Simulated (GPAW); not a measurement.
# A GW run on BiSb (puckered monolayer) in GPAW, with inputs changed

What do changed inputs do to GW on BiSb (puckered monolayer)?

Calculated with GPAW 26.7.0; LDA and many-body steps on it, plane waves.

### 1. Starting point

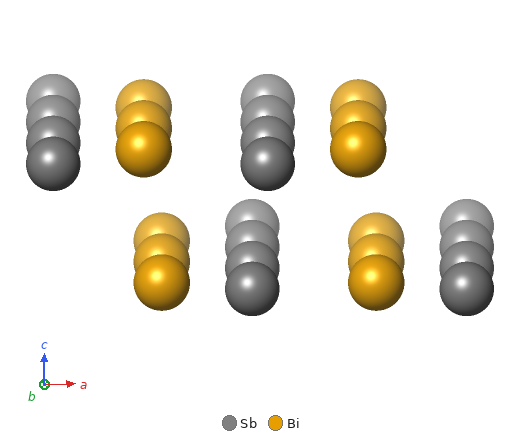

The starting structure, seen nearly edge on (antimony grey, bismuth orange). 2×3×1 cells are drawn. Some periodic images of atoms are drawn too.

The cell holds 4 atoms: 2 Sb and 2 Bi. Cell: a = 4.710 Å, b = 4.397 Å, c = 13.700 Å, α = 90.0°, β = 90.0°, γ = 90.0°. Vacuum lies along c.

Structure file:

```xyz
4
Lattice="4.7098 0.0000 0.0000 0.0000 4.3972 0.0000 0.0000 0.0000 13.7000" Properties=species:S:1:pos:R:3
Sb    0.1698    0.0000    8.2307
Bi    2.1572    2.1986    8.3214
Bi    2.5526    2.1986    5.3786
Sb    4.5400    0.0000    5.4693
```

The structure was relaxed with LDA. The runs that relaxed it are not among those shown. Spin-orbit coupling is left out unless a step names it.

### 2. Base

This step: GPAW 26.7.0; G0W0 on LDA, plane waves, PAW.

G0W0 replaces the xc potential by the self-energy, built once from these orbitals. Only a window of levels is corrected, while the sums run over the empty bands that the input names.

Input file run.py:

```python
import json
import numpy as np
from gpaw.mpi import world
from gpaw.response.g0w0 import G0W0

gw = G0W0('full.gpw',
    filename='gw',
    kpts=[0],
    bands=(28, 32),
    ecut=30,
    nbands=105,
    truncation='2D',
    integrate_gamma='sphere',
    q0_correction=True,
    frequencies={'type': 'nonlinear', 'domega0': 0.15, 'omega2': 15.0},
    eta=0.1,
    nblocksmax=True)
gw.calculate()
res = {mode: {k: v for k, v in r.items() if k != 'sigma_eskwn'}
       for mode, r in gw.all_results.items()}

if world.rank == 0:
    with open('result.json', 'w') as f:
        json.dump(res, f, default=lambda x: x.tolist())
```

Run with:

```bash
$ mpirun -n 8 gpaw python run.py
```

Numbers of over 12 decimals in the logs are rounded to 6 here.

The log of the run:

```text
Using integrator: PointIntegrator
NonLinearFrequencyDescriptor(from 0.000 to 52.615 eV, 144 points)
Nonperiodic BCs:  [False False  True]
Using integrator: PointIntegrator
NonLinearFrequencyDescriptor(from 0.000 to 52.615 eV, 144 points)
Nonperiodic BCs:  [False False  True]
Applying analytical 2D correction to W:
    Evaluating Gamma point contribution to W on a 23x25x1 grid
  ___  _ _ _
 |   || | | |
 | | || | | |
 |__ ||_____|
 |___|

BZ k-points: Symmetries present (total): 4

  [... matrices ...]
16 k-points: 4 x 4 x 1 Monkhorst-Pack grid + [1/8,1/8,0.000000]
9 k-points in the irreducible part of the Brillouin zone
       k-points in crystal coordinates                weights
   0:     0.00000000    0.00000000    0.00000000          1/16
   1:     0.00000000    0.25000000    0.00000000          2/16
   2:     0.00000000    0.50000000    0.00000000          1/16
   3:     0.25000000    0.00000000    0.00000000          2/16
   4:     0.25000000    0.25000000    0.00000000          4/16
   5:     0.25000000    0.50000000    0.00000000          2/16
   6:     0.50000000    0.00000000    0.00000000          1/16
   7:     0.50000000    0.25000000    0.00000000          2/16
   8:     0.50000000    0.50000000    0.00000000          1/16

Distributing spins, k-points and bands (1 x 1 x 4) over 1 process
Number of blocks: 8

Quasi particle states:
k-points (IBZ indices): [0]
Band range: (28, 32)
  [... matrices ...]
Computational parameters:
Plane wave cut-off: 30 eV
Number of bands: 105
Coulomb cutoff: 2D
Broadening: 0.1 eV

fxc modes: GW
Kernel: RPA
Using full-frequency real axis integration
Summing all q:

Calculating screened Coulomb potential
2D Coulomb truncation
NonLinearFrequencyDescriptor(from 0.000 to 52.615 eV, 144 points)
Removing empty qpoint cache files...

Calculating chi0 body with:
    Ground state adapter containing:
    Number of spins: 1
    Number of kpoints: 16
    Number of irreducible kpoints: 9
    Number of completely occupied states: 30
    Number of partially occupied states: 30
    Occupied states memory: 18.45703125 M / cpu

    Linear response parametrization:
    q_c: [0.0, 0.0, 0.0]
    Number of frequency points: 144
    Planewave cutoff: 30.0
    Number of bands: 105
    Number of planewaves: 99
    Broadening (eta): 0.1
    comm.size: 8
    kncomm.size: 1
    blockcomm.size: 8

    Memory estimate of potentially large arrays:
        chi0_wGG: 2.691925 M / cpu
Integrating chi0 body.

Symmetries of q_c:
    Direct symmetries (Uq -> q): 4
    Indirect symmetries (TUq -> q): 0
In total 4 allowed symmetries.

  [... matrices ...]
9 groups of equivalent kpoints. 43.75% reduction.

Integral kind: spectral function
Integrating chi0 head and wings.

Symmetries of q_c:
    Direct symmetries (Uq -> q): 4
    Indirect symmetries (TUq -> q): 0
In total 4 allowed symmetries.

  [... matrices ...]
9 groups of equivalent kpoints. 43.75% reduction.

Integral kind: spectral function wings

Calculating chi0 body with:
    Ground state adapter containing:
    Number of spins: 1
    Number of kpoints: 16
    Number of irreducible kpoints: 9
    Number of completely occupied states: 30
    Number of partially occupied states: 30
    Occupied states memory: 18.45703125 M / cpu

    Linear response parametrization:
[... the further q-points ...]

Results:
f:      Occupation numbers
eps:     KS-eigenvalues [eV]
vxc:     KS vxc [eV]
exx:     Exact exchange [eV]
sigma:   Self-energies [eV]
dsigma:  Self-energy derivatives
Z:       Renormalization factors
qp:      QP-energies [eV]

k-point 0 (0): (0.000, 0.000, 0.000)                GW
band       f     eps     vxc     exx   sigma  dsigma       Z      qp
                                                                   GW
  28   1.000  -0.911 -13.356 -14.547   1.771  -0.471   0.680  -0.517
  29   1.000   0.499 -13.973 -14.715   1.359  -0.442   0.693   0.926
  30   0.000   0.800 -10.165  -6.806  -2.327  -0.412   0.708   1.530
  31   0.000   2.757 -10.745  -6.872  -2.936  -0.422   0.703   3.416
```

Elapsed: 34 s, on 8 MPI ranks of Arm Neoverse V2, shared host; peak memory 2.9 GiB.

This step gave:

```yaml
g0w0_gap_on_the_points_computed: 0.6040 eV
least_direct_g0w0_gap_on_the_computed_points: 0.6040 eV
z_at_the_valence_top: 0.6933
z_at_the_conduction_bottom: 0.7082
starting_gap_on_the_mesh: 0.3008 eV
k_of_the_valence_top: 0, 0, 0
k_of_the_conduction_bottom: 0, 0, 0
```

The gap on the mesh goes from 0.30 eV to 0.60 eV, a correction of +0.30 eV.

### 3. Low response cutoff

run.py: that of step 2 with these lines changed.

```diff
@@ -9,3 +9,3 @@
     bands=(28, 32),
-    ecut=30,
+    ecut=10,
     nbands=105,
```

Run with:

```bash
$ mpirun -n 8 gpaw python run.py
```

The log of the run:

```text
Using integrator: PointIntegrator
NonLinearFrequencyDescriptor(from 0.000 to 52.615 eV, 144 points)
Nonperiodic BCs:  [False False  True]
Using integrator: PointIntegrator
NonLinearFrequencyDescriptor(from 0.000 to 52.615 eV, 144 points)
Nonperiodic BCs:  [False False  True]
Applying analytical 2D correction to W:
    Evaluating Gamma point contribution to W on a 23x25x1 grid
  ___  _ _ _
 |   || | | |
 | | || | | |
 |__ ||_____|
 |___|

BZ k-points: Symmetries present (total): 4

  [... matrices ...]
16 k-points: 4 x 4 x 1 Monkhorst-Pack grid + [1/8,1/8,0.000000]
9 k-points in the irreducible part of the Brillouin zone
       k-points in crystal coordinates                weights
   0:     0.00000000    0.00000000    0.00000000          1/16
   1:     0.00000000    0.25000000    0.00000000          2/16
   2:     0.00000000    0.50000000    0.00000000          1/16
[...]
7:     0.50000000    0.25000000    0.00000000          2/16
   8:     0.50000000    0.50000000    0.00000000          1/16

Distributing spins, k-points and bands (1 x 1 x 4) over 2 processes
Number of blocks: 4

Quasi particle states:
k-points (IBZ indices): [0]
Band range: (28, 32)
  [... matrices ...]
Computational parameters:
Plane wave cut-off: 10 eV
Number of bands: 105
Coulomb cutoff: 2D
Broadening: 0.1 eV

fxc modes: GW
Kernel: RPA
Using full-frequency real axis integration
Summing all q:

Calculating screened Coulomb potential
2D Coulomb truncation
NonLinearFrequencyDescriptor(from 0.000 to 52.615 eV, 144 points)
Removing empty qpoint cache files...

Calculating chi0 body with:
    Ground state adapter containing:
    Number of spins: 1
    Number of kpoints: 16
    Number of irreducible kpoints: 9
    Number of completely occupied states: 30
    Number of partially occupied states: 30
    Occupied states memory: 18.45703125 M / cpu

    Linear response parametrization:
    q_c: [0.0, 0.0, 0.0]
    Number of frequency points: 144
    Planewave cutoff: 10.0
    Number of bands: 105
    Number of planewaves: 23
    Broadening (eta): 0.1
    comm.size: 8
    kncomm.size: 2
    blockcomm.size: 4

    Memory estimate of potentially large arrays:
        chi0_wGG: 0.290588 M / cpu
Integrating chi0 body.

Symmetries of q_c:
    Direct symmetries (Uq -> q): 4
    Indirect symmetries (TUq -> q): 0
In total 4 allowed symmetries.

  [... matrices ...]
9 groups of equivalent kpoints. 43.75% reduction.

Integral kind: spectral function
Integrating chi0 head and wings.

Symmetries of q_c:
    Direct symmetries (Uq -> q): 4
    Indirect symmetries (TUq -> q): 0
In total 4 allowed symmetries.

  [... matrices ...]
9 groups of equivalent kpoints. 43.75% reduction.

Integral kind: spectral function wings

Calculating chi0 body with:
    Ground state adapter containing:
    Number of spins: 1
    Number of kpoints: 16
    Number of irreducible kpoints: 9
    Number of completely occupied states: 30
    Number of partially occupied states: 30
    Occupied states memory: 18.45703125 M / cpu

    Linear response parametrization:
[... the further q-points ...]

Results:
f:      Occupation numbers
eps:     KS-eigenvalues [eV]
vxc:     KS vxc [eV]
exx:     Exact exchange [eV]
sigma:   Self-energies [eV]
dsigma:  Self-energy derivatives
Z:       Renormalization factors
qp:      QP-energies [eV]

k-point 0 (0): (0.000, 0.000, 0.000)                GW
band       f     eps     vxc     exx   sigma  dsigma       Z      qp
                                                                   GW
  28   1.000  -0.911 -13.356 -14.547   1.862  -0.436   0.696  -0.444
  29   1.000   0.499 -13.973 -14.715   1.476  -0.402   0.713   1.022
  30   0.000   0.800 -10.165  -6.806  -2.292  -0.392   0.719   1.566
  31   0.000   2.757 -10.745  -6.872  -2.749  -0.398   0.715   3.561
```

Elapsed: 32 s, on 8 MPI ranks; peak memory 2.9 GiB.

This step gave:

```
G0W0 gap on the points computed              : 0.5442 eV
least direct G0W0 gap on the computed points : 0.5442 eV
Z at the valence top                         : 0.7131
Z at the conduction bottom                   : 0.7185
starting gap on the mesh                     : 0.3008 eV
k of the valence top                         : 0, 0, 0
k of the conduction bottom                   : 0, 0, 0
```

### 4. Wider window of levels

run.py: that of step 3 with these lines changed.

```diff
@@ -8,4 +8,4 @@
     kpts=[0],
-    bands=(28, 32),
-    ecut=10,
+    bands=(24, 34),
+    ecut=30,
     nbands=105,
```

Run with:

```bash
$ mpirun -n 8 gpaw python run.py
```

The log of the run:

```text
Using integrator: PointIntegrator
NonLinearFrequencyDescriptor(from 0.000 to 52.615 eV, 144 points)
Nonperiodic BCs:  [False False  True]
Using integrator: PointIntegrator
NonLinearFrequencyDescriptor(from 0.000 to 52.615 eV, 144 points)
Nonperiodic BCs:  [False False  True]
Applying analytical 2D correction to W:
    Evaluating Gamma point contribution to W on a 23x25x1 grid
  ___  _ _ _
 |   || | | |
 | | || | | |
 |__ ||_____|
 |___|

BZ k-points: Symmetries present (total): 4

  [... matrices ...]
16 k-points: 4 x 4 x 1 Monkhorst-Pack grid + [1/8,1/8,0.000000]
[...]
sigma:   Self-energies [eV]
dsigma:  Self-energy derivatives
Z:       Renormalization factors
qp:      QP-energies [eV]

k-point 0 (0): (0.000, 0.000, 0.000)                GW
band       f     eps     vxc     exx   sigma  dsigma       Z      qp
                                                                   GW
  24   1.000  -3.315 -11.646 -14.055   2.547  -0.581   0.632  -3.228
  25   1.000  -2.637 -12.139 -14.307   2.571  -0.529   0.654  -2.373
  26   1.000  -2.331 -12.755 -14.651   2.380  -0.501   0.666  -2.009
[...]
32   0.000   3.195 -13.294  -9.002  -2.814  -0.433   0.698   4.227
  33   0.000   3.705 -13.989  -9.259  -3.057  -0.493   0.670   4.826
```

Elapsed: 34 s, on 8 MPI ranks; peak memory 3 GiB.

This step gave:

```yaml
g0w0_gap_on_the_points_computed: 0.6040 eV
least_direct_g0w0_gap_on_the_computed_points: 0.6040 eV
starting_gap_on_the_mesh: 0.3008 eV
k_of_the_valence_top: 0, 0, 0
k_of_the_conduction_bottom: 0, 0, 0
```

Against G0W0 in GPAW (4×4×1 mesh, 105 bands, screening to 30 eV, full frequency, Hilbert transform), the gap moves by +0.000 eV.

### 5. Treatment of q = 0

run.py: that of step 4 with these lines changed.

```diff
@@ -8,3 +8,3 @@
     kpts=[0],
-    bands=(24, 34),
+    bands=(28, 32),
     ecut=30,
@@ -13,3 +13,3 @@
     integrate_gamma='sphere',
-    q0_correction=True,
+    q0_correction=False,
     frequencies={'type': 'nonlinear', 'domega0': 0.15, 'omega2': 15.0},
```

Run with:

```bash
$ mpirun -n 8 gpaw python run.py
```

The log of the run:

```text
Using integrator: PointIntegrator
NonLinearFrequencyDescriptor(from 0.000 to 52.615 eV, 144 points)
Nonperiodic BCs:  [False False  True]
Using integrator: PointIntegrator
NonLinearFrequencyDescriptor(from 0.000 to 52.615 eV, 144 points)
Nonperiodic BCs:  [False False  True]
  ___  _ _ _
 |   || | | |
 | | || | | |
 |__ ||_____|
 |___|

BZ k-points: Symmetries present (total): 4

  [... matrices ...]
16 k-points: 4 x 4 x 1 Monkhorst-Pack grid + [1/8,1/8,0.000000]
9 k-points in the irreducible part of the Brillouin zone
[...]
Results:
f:      Occupation numbers
eps:     KS-eigenvalues [eV]
vxc:     KS vxc [eV]
exx:     Exact exchange [eV]
sigma:   Self-energies [eV]
dsigma:  Self-energy derivatives
Z:       Renormalization factors
qp:      QP-energies [eV]

k-point 0 (0): (0.000, 0.000, 0.000)                GW
band       f     eps     vxc     exx   sigma  dsigma       Z      qp
                                                                   GW
  28   1.000  -0.911 -13.356 -14.547   0.882  -0.270   0.787  -1.155
  29   1.000   0.499 -13.973 -14.715   0.469  -0.242   0.805   0.279
  30   0.000   0.800 -10.165  -6.806  -1.437  -0.215   0.823   2.382
  31   0.000   2.757 -10.745  -6.872  -2.047  -0.224   0.817   4.249
```

Wall time 32 s (8 MPI ranks); peak memory 3 GiB.

Numbers from this step:

```
G0W0 gap on the points computed              : 2.102 eV
least direct G0W0 gap on the computed points : 2.102 eV
starting gap on the mesh                     : 0.3008 eV
k of the valence top                         : 0, 0, 0
k of the conduction bottom                   : 0, 0, 0
```

Against G0W0 in GPAW (4×4×1 mesh, 105 bands, screening to 30 eV, full frequency, Hilbert transform), the gap moves by +1.498 eV.

(Part 1 of 2 ends here.)

[Paths, hosts, dates, memory and timing lines, banners, echoed tables and standing remarks are left out of the program output.]

[Logs are printed without paths, hosts, clocks, repeated set-up lines and the standing remarks that a program may print on its own settings, such as how far it seeks lower states.]

[Runs of the session that timed out or met a known fault of the program may be left out.]

[Hosts, paths, dates, database ids (printed as entryN), source tags and the programs' standing remarks are cut or masked in the printed files.]
